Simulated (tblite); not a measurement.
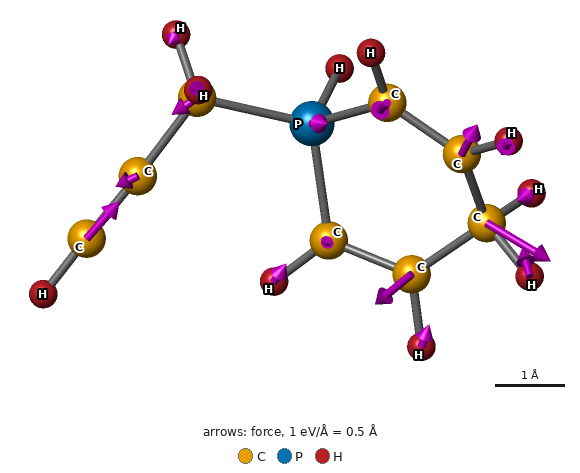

Starting geometry of C$_{8}$H$_{10}$P (charge +1) with the computed forces as purple arrows. Style: ball-and-stick. Shown at a tilt.

The calculation used GFN2-xTB geometry optimisation, gas phase (tblite 0.8.0). 

### Is this structure relaxed? If not, where do the atoms go?

It isn't relaxed: the largest force vector, on a C atom, is 2.31 eV/Å. The final displacements have little in common with the starting forces (cosine between the two patterns 0.11). The energy falls by 0.387 eV in 158 geometry steps. The largest move after the best rigid fit is that of an H atom, 1.35 Å. Largest moves by element: H 1.35 Å, C 0.77 Å, P 0.21 Å. Some distances before and after: C–P 1.816 → 1.778 Å, C–H 1.134 → 1.097 Å, C–C 1.480 → 1.451 Å, C–C 1.460 → 1.487 Å. Bond angles that change, for instance: C–P–H 111.5° → 105.4°, P–C–C 115.0° → 120.8°, C–C–H 119.6° → 114.3°. Groups turn about C–P by about 50°. Cost: 1 s on 1 thread of Arm Neoverse V2, on a shared host.
